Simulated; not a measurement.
# Bands of honeycomb InSb monolayer along high-symmetry lines

Honeycomb InSb monolayer, a = 4.647 Å in the plane. These bands were computed with PBE (a plane-wave cutoff of 420 eV and 12 × 12 × 1 k-points). Zero is the top of the valence band.

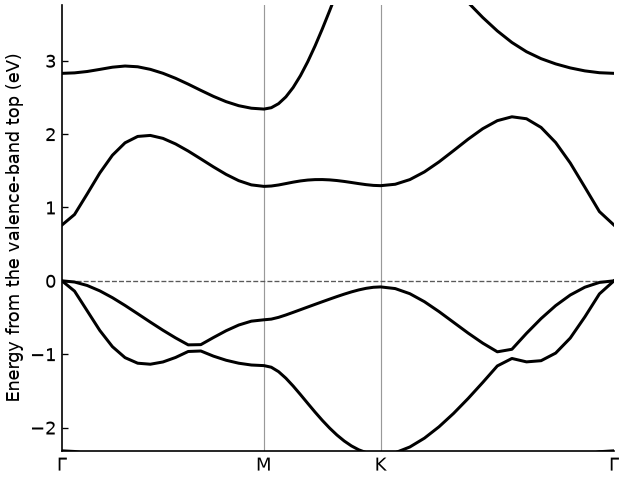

Both band edges lie at Γ on this path. The smallest gap on the path, 0.76 eV, is a vertical one to within 0.01 eV. Spin–orbit coupling is left out.

| point | highest filled (eV) | lowest empty (eV) | difference (eV) |
| --- | --- | --- | --- |
| Γ | 0.00 | 0.76 | 0.76 |
| M | −0.53 | 1.29 | 1.82 |
| K | −0.08 | 1.30 | 1.38 |

The run (SCF, bands and DOS, PBE-D3(BJ), InSb, 2 atoms, k-mesh 12×12×1, cutoff 420 eV) took 14 s on 2 threads of Arm Neoverse V1, shared host.
